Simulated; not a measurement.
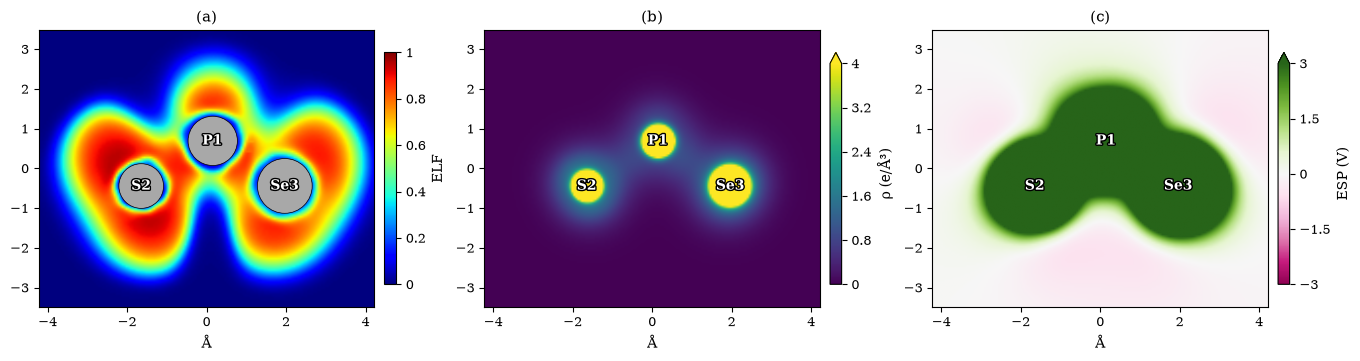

*H$_{2}$PSSe (doublet). (a) ELF; (b) total electron density; (c) electrostatic potential on the plane of atoms S2, P1 and Se3. Grey discs cover the atomic cores in the ELF map.*

Geometry: PBE0-D3(BJ)/def2-SVP.

Computed with isolated molecule in a Gaussian basis; Kohn-Sham density functional theory, functional PBE0.

```xyz
5

P    -0.4500   -0.1129   -0.1962
S     1.1394    1.2986   -0.1020
Se    0.1093   -2.1061   -0.7318
H     1.4391    1.0196    1.1856
H    -1.1013    0.4508   -1.3285
```

Question: What do the fields say about this system?

Answer:
- The section cuts through P, S and Se sites.
- P–S (2.13 Å): the density is about 0.89 e/Å³ at the midpoint; the ELF peaks at about 0.90 between the atoms, as expected for a covalent bond.
- P–Se (2.14 Å): the density is about 0.91 e/Å³ at the midpoint; the ELF peaks at about 0.85 between the atoms (localised, covalent bonding).
- The ELF also peaks beside Se3 and S2, away from the bonds: non-bonding electrons, paired or unpaired.
- Outside the dense part of the molecule the potential is most negative (−0.5 V) near S2.

Time and hardware: the run behind this (5 atoms in its input) took 23 s on one thread of Intel Xeon 6975P-C (Granite Rapids). The command was `dft run input.yaml --threads 1 --pin off --max-ram 2610MiB --events-out events.jsonl --progress --plain --runs-dir runs`. The host was shared, so the time is rough. The program was a development build.
